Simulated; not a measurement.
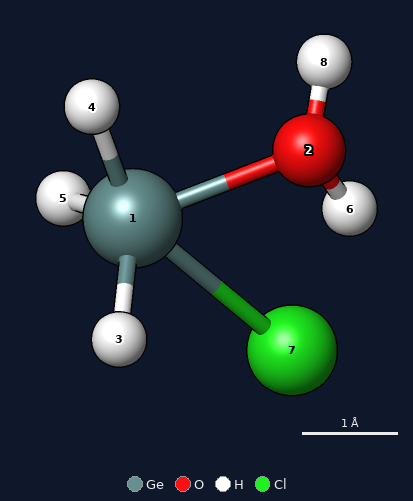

Figure 1. The starting structure (ball-and-stick view, seen at a tilt; atoms are numbered from 1 in the order of the input). Sticks mark near contacts.

**Molecular dynamics, with input and output: GeH₅ClO (part 1 of 3)**

GeH₅ClO, computed with RKS BHLYP-D4/def2-SVP.

It belongs to a series of runs on one base structure; here: dynamics from the highest image of the converged band. Figures and captions count atoms from 1; the log counts them from 0 in places.

## Output
```
Engine: dft, x86_64-unknown-linux-gnu
Functional definition: BHLYP
  parameter a = 0.5
  exchange = (1 - a)*b88_x + a*exact_x
  correlation = lyp_c
927 factors; integrals over basis functions are off by at most 2.8e-4 eV
mean field evaluation 1: about -71152.6021 eV, gradient 3.5e1 eV
mean field evaluation 2: about -71152.7016 eV, gradient 3.6e1 eV
mean field evaluation 4: about -71154.7847 eV, gradient 1.0e0 eV
mean field evaluation 8: about -71154.8110 eV, gradient 2.0e-2 eV
mean field -71154.81095782 eV, -2614.8910722367 hartree, gradient 3.8e-5 eV, S^2 0.000000; 0 other end points of the search recorded, 0 dependent functions left out
the calculation of the forces begins
reference -71154.81111333 eV, -2614.8910779515 hartree; 31, 31 occupied and 58, 58 virtual orbitals, 927 factors
md step     0: t =     0.00 fs  T =   300.0 K  F+E_penalty+E_count = -71154.99276433 eV  E_kin = 0.232668 eV  conserved = -71154.76009633 eV  (25 SCF iters)
these checks for a lower state are left out or cut short: starts, cluster_reference, orbital_swaps, neighbouring_geometries, increment
927 factors; integrals over basis functions are off by at most 2.9e-4 eV
mean field evaluation 16: about -71154.7805 eV, gradient 1.2e0 eV
mean field -71154.80707115 eV, -2614.8909294043 hartree, gradient 1.5e-5 eV, S^2 0.000000; 0 other end points of the search recorded, 0 dependent functions left out
the calculation of the forces begins
reference -71154.80722680 eV, -2614.8909351244 hartree; 31, 31 occupied and 58, 58 virtual orbitals, 927 factors
md step     1: t =     0.50 fs  T =   294.9 K  F+E_penalty+E_count = -71154.98880719 eV  E_kin = 0.228739 eV  conserved = -71154.76006804 eV  (31 SCF iters)
[... from here on the SCF iterations and repeated set-up lines of each step are left out, up to the last step ...]
md step     2: t =     1.00 fs  T =   280.7 K  F+E_penalty+E_count = -71154.97765645 eV  E_kin = 0.217725 eV  conserved = -71154.75993167 eV  (31 SCF iters)
md step     3: t =     1.50 fs  T =   260.2 K  F+E_penalty+E_count = -71154.96155339 eV  E_kin = 0.201807 eV  conserved = -71154.75974672 eV  (32 SCF iters)
md step     4: t =     2.00 fs  T =   237.1 K  F+E_penalty+E_count = -71154.94348620 eV  E_kin = 0.183907 eV  conserved = -71154.75957941 eV  (32 SCF iters)
md step     5: t =     2.50 fs  T =   214.9 K  F+E_penalty+E_count = -71154.92614557 eV  E_kin = 0.166667 eV  conserved = -71154.75947872 eV  (32 SCF iters)
md step     6: t =     3.00 fs  T =   195.6 K  F+E_penalty+E_count = -71154.91114379 eV  E_kin = 0.151679 eV  conserved = -71154.75946466 eV  (32 SCF iters)
md step     7: t =     3.50 fs  T =   179.4 K  F+E_penalty+E_count = -71154.89869498 eV  E_kin = 0.139169 eV  conserved = -71154.75952578 eV  (32 SCF iters)
md step     8: t =     4.00 fs  T =   165.3 K  F+E_penalty+E_count = -71154.88781423 eV  E_kin = 0.128194 eV  conserved = -71154.75962062 eV  (32 SCF iters)
md step     9: t =     4.50 fs  T =   151.3 K  F+E_penalty+E_count = -71154.87699491 eV  E_kin = 0.117306 eV  conserved = -71154.75968857 eV  (32 SCF iters)
md step    10: t =     5.00 fs  T =   136.0 K  F+E_penalty+E_count = -71154.86517332 eV  E_kin = 0.105499 eV  conserved = -71154.75967385 eV  (32 SCF iters)
md step    11: t =     5.50 fs  T =   119.9 K  F+E_penalty+E_count = -71154.85258519 eV  E_kin = 0.093024 eV  conserved = -71154.75956071 eV  (32 SCF iters)
md step    12: t =     6.00 fs  T =   105.2 K  F+E_penalty+E_count = -71154.84097806 eV  E_kin = 0.081580 eV  conserved = -71154.75939786 eV  (25 SCF iters)
md step    13: t =     6.50 fs  T =    94.8 K  F+E_penalty+E_count = -71154.83283892 eV  E_kin = 0.073557 eV  conserved = -71154.75928152 eV  (25 SCF iters)
md step    14: t =     7.00 fs  T =    91.1 K  F+E_penalty+E_count = -71154.82993265 eV  E_kin = 0.070642 eV  conserved = -71154.75929043 eV  (24 SCF iters)
md step    15: t =     7.50 fs  T =    93.7 K  F+E_penalty+E_count = -71154.83212032 eV  E_kin = 0.072697 eV  conserved = -71154.75942306 eV  (24 SCF iters)
md step    16: t =     8.00 fs  T =   100.3 K  F+E_penalty+E_count = -71154.83737774 eV  E_kin = 0.077781 eV  conserved = -71154.75959708 eV  (25 SCF iters)
md step    17: t =     8.50 fs  T =   107.4 K  F+E_penalty+E_count = -71154.84302108 eV  E_kin = 0.083308 eV  conserved = -71154.75971334 eV  (26 SCF iters)
md step    18: t =     9.00 fs  T =   112.8 K  F+E_penalty+E_count = -71154.84721455 eV  E_kin = 0.087493 eV  conserved = -71154.75972153 eV  (32 SCF iters)
md step    19: t =     9.50 fs  T =   116.2 K  F+E_penalty+E_count = -71154.84977218 eV  E_kin = 0.090134 eV  conserved = -71154.75963867 eV  (32 SCF iters)
md step    20: t =    10.00 fs  T =   119.2 K  F+E_penalty+E_count = -71154.85193920 eV  E_kin = 0.092416 eV  conserved = -71154.75952325 eV  (25 SCF iters)
md step    21: t =    10.50 fs  T =   123.9 K  F+E_penalty+E_count = -71154.85550537 eV  E_kin = 0.096067 eV  conserved = -71154.75943865 eV  (25 SCF iters)
md step    22: t =    11.00 fs  T =   132.0 K  F+E_penalty+E_count = -71154.86181061 eV  E_kin = 0.102384 eV  conserved = -71154.75942688 eV  (25 SCF iters)
md step    23: t =    11.50 fs  T =   143.8 K  F+E_penalty+E_count = -71154.87106290 eV  E_kin = 0.111564 eV  conserved = -71154.75949868 eV  (25 SCF iters)
md step    24: t =    12.00 fs  T =   158.0 K  F+E_penalty+E_count = -71154.88215320 eV  E_kin = 0.122520 eV  conserved = -71154.75963290 eV  (32 SCF iters)
md step    25: t =    12.50 fs  T =   171.7 K  F+E_penalty+E_count = -71154.89298422 eV  E_kin = 0.133202 eV  conserved = -71154.75978257 eV  (32 SCF iters)
md step    26: t =    13.00 fs  T =   182.2 K  F+E_penalty+E_count = -71154.90121207 eV  E_kin = 0.141324 eV  conserved = -71154.75988826 eV  (32 SCF iters)
md step    27: t =    13.50 fs  T =   187.3 K  F+E_penalty+E_count = -71154.90517583 eV  E_kin = 0.145275 eV  conserved = -71154.75990105 eV  (32 SCF iters)
md step    28: t =    14.00 fs  T =   186.8 K  F+E_penalty+E_count = -71154.90464733 eV  E_kin = 0.144837 eV  conserved = -71154.75981059 eV  (32 SCF iters)
md step    29: t =    14.50 fs  T =   182.2 K  F+E_penalty+E_count = -71154.90097551 eV  E_kin = 0.141315 eV  conserved = -71154.75966063 eV  (32 SCF iters)
md step    30: t =    15.00 fs  T =   176.5 K  F+E_penalty+E_count = -71154.89641041 eV  E_kin = 0.136879 eV  conserved = -71154.75953158 eV  (32 SCF iters)
md step    31: t =    15.50 fs  T =   172.0 K  F+E_penalty+E_count = -71154.89289490 eV  E_kin = 0.133406 eV  conserved = -71154.75948938 eV  (32 SCF iters)
md step    32: t =    16.00 fs  T =   169.6 K  F+E_penalty+E_count = -71154.89108109 eV  E_kin = 0.131542 eV  conserved = -71154.75953913 eV  (32 SCF iters)
md step    33: t =    16.50 fs  T =   168.4 K  F+E_penalty+E_count = -71154.89024573 eV  E_kin = 0.130620 eV  conserved = -71154.75962583 eV  (32 SCF iters)
md step    34: t =    17.00 fs  T =   166.9 K  F+E_penalty+E_count = -71154.88910539 eV  E_kin = 0.129427 eV  conserved = -71154.75967858 eV  (32 SCF iters)
md step    35: t =    17.50 fs  T =   164.0 K  F+E_penalty+E_count = -71154.88688088 eV  E_kin = 0.127222 eV  conserved = -71154.75965890 eV  (26 SCF iters)
md step    36: t =    18.00 fs  T =   160.3 K  F+E_penalty+E_count = -71154.88389427 eV  E_kin = 0.124318 eV  conserved = -71154.75957671 eV  (32 SCF iters)
md step    37: t =    18.50 fs  T =   157.3 K  F+E_penalty+E_count = -71154.88143387 eV  E_kin = 0.121959 eV  conserved = -71154.75947534 eV  (32 SCF iters)
md step    38: t =    19.00 fs  T =   156.9 K  F+E_penalty+E_count = -71154.88109086 eV  E_kin = 0.121685 eV  conserved = -71154.75940553 eV  (32 SCF iters)
md step    39: t =    19.50 fs  T =   160.6 K  F+E_penalty+E_count = -71154.88395929 eV  E_kin = 0.124554 eV  conserved = -71154.75940527 eV  (32 SCF iters)
md step    40: t =    20.00 fs  T =   168.3 K  F+E_penalty+E_count = -71154.89003387 eV  E_kin = 0.130547 eV  conserved = -71154.75948709 eV  (32 SCF iters)
md step    41: t =    20.50 fs  T =   178.4 K  F+E_penalty+E_count = -71154.89801335 eV  E_kin = 0.138380 eV  conserved = -71154.75963298 eV  (32 SCF iters)
md step    42: t =    21.00 fs  T =   188.0 K  F+E_penalty+E_count = -71154.90559516 eV  E_kin = 0.145799 eV  conserved = -71154.75979606 eV  (32 SCF iters)
md step    43: t =    21.50 fs  T =   193.8 K  F+E_penalty+E_count = -71154.91022417 eV  E_kin = 0.150312 eV  conserved = -71154.75991263 eV  (32 SCF iters)
md step    44: t =    22.00 fs  T =   193.6 K  F+E_penalty+E_count = -71154.91008848 eV  E_kin = 0.150161 eV  conserved = -71154.75992776 eV  (32 SCF iters)
md step    45: t =    22.50 fs  T =   187.1 K  F+E_penalty+E_count = -71154.90495236 eV  E_kin = 0.145123 eV  conserved = -71154.75982891 eV  (32 SCF iters)
md step    46: t =    23.00 fs  T =   176.2 K  F+E_penalty+E_count = -71154.89632296 eV  E_kin = 0.136658 eV  conserved = -71154.75966472 eV  (32 SCF iters)
md step    47: t =    23.50 fs  T =   164.0 K  F+E_penalty+E_count = -71154.88668949 eV  E_kin = 0.127165 eV  conserved = -71154.75952436 eV  (31 SCF iters)
md step    48: t =    24.00 fs  T =   153.0 K  F+E_penalty+E_count = -71154.87817538 eV  E_kin = 0.118697 eV  conserved = -71154.75947837 eV  (31 SCF iters)
md step    49: t =    24.50 fs  T =   144.4 K  F+E_penalty+E_count = -71154.87148599 eV  E_kin = 0.111959 eV  conserved = -71154.75952697 eV  (31 SCF iters)
md step    50: t =    25.00 fs  T =   137.1 K  F+E_penalty+E_count = -71154.86590046 eV  E_kin = 0.106295 eV  conserved = -71154.75960540 eV  (31 SCF iters)
md step    51: t =    25.50 fs  T =   129.7 K  F+E_penalty+E_count = -71154.86023246 eV  E_kin = 0.100593 eV  conserved = -71154.75963934 eV  (31 SCF iters)
md step    52: t =    26.00 fs  T =   121.7 K  F+E_penalty+E_count = -71154.85395451 eV  E_kin = 0.094358 eV  conserved = -71154.75959647 eV  (26 SCF iters)
md step    53: t =    26.50 fs  T =   113.7 K  F+E_penalty+E_count = -71154.84770745 eV  E_kin = 0.088209 eV  conserved = -71154.75949801 eV  (31 SCF iters)
md step    54: t =    27.00 fs  T =   107.8 K  F+E_penalty+E_count = -71154.84300023 eV  E_kin = 0.083605 eV  conserved = -71154.75939482 eV  (25 SCF iters)
md step    55: t =    27.50 fs  T =   105.9 K  F+E_penalty+E_count = -71154.84143149 eV  E_kin = 0.082094 eV  conserved = -71154.75933711 eV  (25 SCF iters)
md step    56: t =    28.00 fs  T =   109.0 K  F+E_penalty+E_count = -71154.84389772 eV  E_kin = 0.084543 eV  conserved = -71154.75935427 eV  (25 SCF iters)
md step    57: t =    28.50 fs  T =   116.9 K  F+E_penalty+E_count = -71154.85011944 eV  E_kin = 0.090673 eV  conserved = -71154.75944686 eV  (25 SCF iters)
md step    58: t =    29.00 fs  T =   127.7 K  F+E_penalty+E_count = -71154.85862999 eV  E_kin = 0.099043 eV  conserved = -71154.75958652 eV  (25 SCF iters)
md step    59: t =    29.50 fs  T =   138.6 K  F+E_penalty+E_count = -71154.86723332 eV  E_kin = 0.107511 eV  conserved = -71154.75972211 eV  (31 SCF iters)
md step    60: t =    30.00 fs  T =   147.0 K  F+E_penalty+E_count = -71154.87381970 eV  E_kin = 0.114024 eV  conserved = -71154.75979570 eV  (31 SCF iters)
md step    61: t =    30.50 fs  T =   151.5 K  F+E_penalty+E_count = -71154.87727070 eV  E_kin = 0.117501 eV  conserved = -71154.75976965 eV  (31 SCF iters)
md step    62: t =    31.00 fs  T =   152.6 K  F+E_penalty+E_count = -71154.87801997 eV  E_kin = 0.118363 eV  conserved = -71154.75965663 eV  (31 SCF iters)
md step    63: t =    31.50 fs  T =   152.5 K  F+E_penalty+E_count = -71154.87782911 eV  E_kin = 0.118303 eV  conserved = -71154.75952642 eV  (31 SCF iters)
md step    64: t =    32.00 fs  T =   153.7 K  F+E_penalty+E_count = -71154.87870761 eV  E_kin = 0.119239 eV  conserved = -71154.75946891 eV  (32 SCF iters)
md step    65: t =    32.50 fs  T =   157.3 K  F+E_penalty+E_count = -71154.88155687 eV  E_kin = 0.122028 eV  conserved = -71154.75952866 eV  (32 SCF iters)
md step    66: t =    33.00 fs  T =   162.2 K  F+E_penalty+E_count = -71154.88550245 eV  E_kin = 0.125835 eV  conserved = -71154.75966787 eV  (32 SCF iters)
md step    67: t =    33.50 fs  T =   165.9 K  F+E_penalty+E_count = -71154.88845315 eV  E_kin = 0.128658 eV  conserved = -71154.75979508 eV  (32 SCF iters)
md step    68: t =    34.00 fs  T =   165.9 K  F+E_penalty+E_count = -71154.88846909 eV  E_kin = 0.128637 eV  conserved = -71154.75983241 eV  (32 SCF iters)
md step    69: t =    34.50 fs  T =   161.4 K  F+E_penalty+E_count = -71154.88494343 eV  E_kin = 0.125178 eV  conserved = -71154.75976495 eV  (32 SCF iters)
md step    70: t =    35.00 fs  T =   153.7 K  F+E_penalty+E_count = -71154.87886525 eV  E_kin = 0.119227 eV  conserved = -71154.75963799 eV  (26 SCF iters)
md step    71: t =    35.50 fs  T =   145.2 K  F+E_penalty+E_count = -71154.87215665 eV  E_kin = 0.112635 eV  conserved = -71154.75952203 eV  (32 SCF iters)
md step    72: t =    36.00 fs  T =   138.1 K  F+E_penalty+E_count = -71154.86659724 eV  E_kin = 0.107123 eV  conserved = -71154.75947416 eV  (25 SCF iters)
md step    73: t =    36.50 fs  T =   133.4 K  F+E_penalty+E_count = -71154.86293815 eV  E_kin = 0.103425 eV  conserved = -71154.75951319 eV  (25 SCF iters)
md step    74: t =    37.00 fs  T =   130.2 K  F+E_penalty+E_count = -71154.86059474 eV  E_kin = 0.100978 eV  conserved = -71154.75961668 eV  (25 SCF iters)
md step    75: t =    37.50 fs  T =   126.7 K  F+E_penalty+E_count = -71154.85799069 eV  E_kin = 0.098260 eV  conserved = -71154.75973118 eV  (25 SCF iters)
md step    76: t =    38.00 fs  T =   120.7 K  F+E_penalty+E_count = -71154.85338607 eV  E_kin = 0.093592 eV  conserved = -71154.75979408 eV  (32 SCF iters)
md step    77: t =    38.50 fs  T =   111.0 K  F+E_penalty+E_count = -71154.84586191 eV  E_kin = 0.086105 eV  conserved = -71154.75975644 eV  (33 SCF iters)
md step    78: t =    39.00 fs  T =    98.6 K  F+E_penalty+E_count = -71154.83606951 eV  E_kin = 0.076460 eV  conserved = -71154.75960995 eV  (25 SCF iters)
md step    79: t =    39.50 fs  T =    86.3 K  F+E_penalty+E_count = -71154.82633435 eV  E_kin = 0.066931 eV  conserved = -71154.75940308 eV  (25 SCF iters)
md step    80: t =    40.00 fs  T =    78.2 K  F+E_penalty+E_count = -71154.81988289 eV  E_kin = 0.060654 eV  conserved = -71154.75922880 eV  (25 SCF iters)
md step    81: t =    40.50 fs  T =    77.7 K  F+E_penalty+E_count = -71154.81941074 eV  E_kin = 0.060235 eV  conserved = -71154.75917555 eV  (24 SCF iters)
md step    82: t =    41.00 fs  T =    85.7 K  F+E_penalty+E_count = -71154.82574226 eV  E_kin = 0.066472 eV  conserved = -71154.75926988 eV  (24 SCF iters)
md step    83: t =    41.50 fs  T =   100.5 K  F+E_penalty+E_count = -71154.83742921 eV  E_kin = 0.077970 eV  conserved = -71154.75945905 eV  (25 SCF iters)
md step    84: t =    42.00 fs  T =   118.5 K  F+E_penalty+E_count = -71154.85154219 eV  E_kin = 0.091892 eV  conserved = -71154.75964984 eV  (32 SCF iters)
md step    85: t =    42.50 fs  T =   135.8 K  F+E_penalty+E_count = -71154.86508761 eV  E_kin = 0.105320 eV  conserved = -71154.75976723 eV  (32 SCF iters)
md step    86: t =    43.00 fs  T =   150.1 K  F+E_penalty+E_count = -71154.87617483 eV  E_kin = 0.116387 eV  conserved = -71154.75978738 eV  (32 SCF iters)
md step    87: t =    43.50 fs  T =   160.8 K  F+E_penalty+E_count = -71154.88441466 eV  E_kin = 0.124681 eV  conserved = -71154.75973338 eV  (32 SCF iters)
md step    88: t =    44.00 fs  T =   168.8 K  F+E_penalty+E_count = -71154.89058329 eV  E_kin = 0.130931 eV  conserved = -71154.75965189 eV  (32 SCF iters)
md step    89: t =    44.50 fs  T =   175.8 K  F+E_penalty+E_count = -71154.89589659 eV  E_kin = 0.136306 eV  conserved = -71154.75959080 eV  (26 SCF iters)
md step    90: t =    45.00 fs  T =   182.7 K  F+E_penalty+E_count = -71154.90125826 eV  E_kin = 0.141676 eV  conserved = -71154.75958234 eV  (32 SCF iters)
md step    91: t =    45.50 fs  T =   189.7 K  F+E_penalty+E_count = -71154.90675346 eV  E_kin = 0.147120 eV  conserved = -71154.75963350 eV  (32 SCF iters)
md step    92: t =    46.00 fs  T =   195.8 K  F+E_penalty+E_count = -71154.91155769 eV  E_kin = 0.151838 eV  conserved = -71154.75972001 eV  (32 SCF iters)
md step    93: t =    46.50 fs  T =   199.3 K  F+E_penalty+E_count = -71154.91433257 eV  E_kin = 0.154541 eV  conserved = -71154.75979186 eV  (32 SCF iters)
md step    94: t =    47.00 fs  T =   198.8 K  F+E_penalty+E_count = -71154.91400341 eV  E_kin = 0.154208 eV  conserved = -71154.75979542 eV  (32 SCF iters)
md step    95: t =    47.50 fs  T =   194.5 K  F+E_penalty+E_count = -71154.91056896 eV  E_kin = 0.150862 eV  conserved = -71154.75970721 eV  (32 SCF iters)
md step    96: t =    48.00 fs  T =   188.1 K  F+E_penalty+E_count = -71154.90542261 eV  E_kin = 0.145861 eV  conserved = -71154.75956149 eV  (32 SCF iters)
md step    97: t =    48.50 fs  T =   182.3 K  F+E_penalty+E_count = -71154.90079637 eV  E_kin = 0.141355 eV  conserved = -71154.75944110 eV  (32 SCF iters)
md step    98: t =    49.00 fs  T =   179.3 K  F+E_penalty+E_count = -71154.89849745 eV  E_kin = 0.139074 eV  conserved = -71154.75942389 eV  (31 SCF iters)
md step    99: t =    49.50 fs  T =   179.5 K  F+E_penalty+E_count = -71154.89874703 eV  E_kin = 0.139225 eV  conserved = -71154.75952195 eV  (31 SCF iters)
md step   100: t =    50.00 fs  T =   180.9 K  F+E_penalty+E_count = -71154.90000313 eV  E_kin = 0.140332 eV  conserved = -71154.75967156 eV  (31 SCF iters)
md step   101: t =    50.50 fs  T =   180.7 K  F+E_penalty+E_count = -71154.89991899 eV  E_kin = 0.140137 eV  conserved = -71154.75978181 eV  (31 SCF iters)
md step   102: t =    51.00 fs  T =   176.6 K  F+E_penalty+E_count = -71154.89672533 eV  E_kin = 0.136930 eV  conserved = -71154.75979571 eV  (31 SCF iters)
md step   103: t =    51.50 fs  T =   168.2 K  F+E_penalty+E_count = -71154.89012943 eV  E_kin = 0.130415 eV  conserved = -71154.75971429 eV  (31 SCF iters)
md step   104: t =    52.00 fs  T =   157.0 K  F+E_penalty+E_count = -71154.88133455 eV  E_kin = 0.121753 eV  conserved = -71154.75958128 eV  (31 SCF iters)
md step   105: t =    52.50 fs  T =   145.6 K  F+E_penalty+E_count = -71154.87238030 eV  E_kin = 0.112927 eV  conserved = -71154.75945318 eV  (31 SCF iters)
md step   106: t =    53.00 fs  T =   136.5 K  F+E_penalty+E_count = -71154.86525760 eV  E_kin = 0.105882 eV  conserved = -71154.75937530 eV  (26 SCF iters)
md step   107: t =    53.50 fs  T =   131.3 K  F+E_penalty+E_count = -71154.86118305 eV  E_kin = 0.101814 eV  conserved = -71154.75936931 eV  (25 SCF iters)
md step   108: t =    54.00 fs  T =   130.0 K  F+E_penalty+E_count = -71154.86024788 eV  E_kin = 0.100819 eV  conserved = -71154.75942905 eV  (25 SCF iters)
md step   109: t =    54.50 fs  T =   131.5 K  F+E_penalty+E_count = -71154.86152134 eV  E_kin = 0.102000 eV  conserved = -71154.75952138 eV  (25 SCF iters)
md step   110: t =    55.00 fs  T =   134.1 K  F+E_penalty+E_count = -71154.86358512 eV  E_kin = 0.103991 eV  conserved = -71154.75959460 eV  (25 SCF iters)
md step   111: t =    55.50 fs  T =   136.3 K  F+E_penalty+E_count = -71154.86533967 eV  E_kin = 0.105739 eV  conserved = -71154.75960071 eV  (25 SCF iters)
md step   112: t =    56.00 fs  T =   138.2 K  F+E_penalty+E_count = -71154.86673139 eV  E_kin = 0.107205 eV  conserved = -71154.75952646 eV  (25 SCF iters)
md step   113: t =    56.50 fs  T =   141.2 K  F+E_penalty+E_count = -71154.86893081 eV  E_kin = 0.109518 eV  conserved = -71154.75941250 eV  (25 SCF iters)
md step   114: t =    57.00 fs  T =   147.4 K  F+E_penalty+E_count = -71154.87367879 eV  E_kin = 0.114339 eV  conserved = -71154.75933993 eV  (25 SCF iters)
md step   115: t =    57.50 fs  T =   158.2 K  F+E_penalty+E_count = -71154.88206159 eV  E_kin = 0.122688 eV  conserved = -71154.75937320 eV  (24 SCF iters)
md step   116: t =    58.00 fs  T =   172.8 K  F+E_penalty+E_count = -71154.89355372 eV  E_kin = 0.134047 eV  conserved = -71154.75950710 eV  (25 SCF iters)
```

The BHLYP-D4/def2-SVP dynamics run behind this (8 atoms in its input) took 4.2 min (wall time) on 2 threads of AMD EPYC 9R14 (Zen 4), with a peak memory of 0.21 GiB. Command: `dft run input.yaml --threads 2 --pin off --max-ram 3072MiB --backend cpu --events-out ev --progress --plain --runs-dir out`. The host was shared, so the time is rough. The program was a development build.
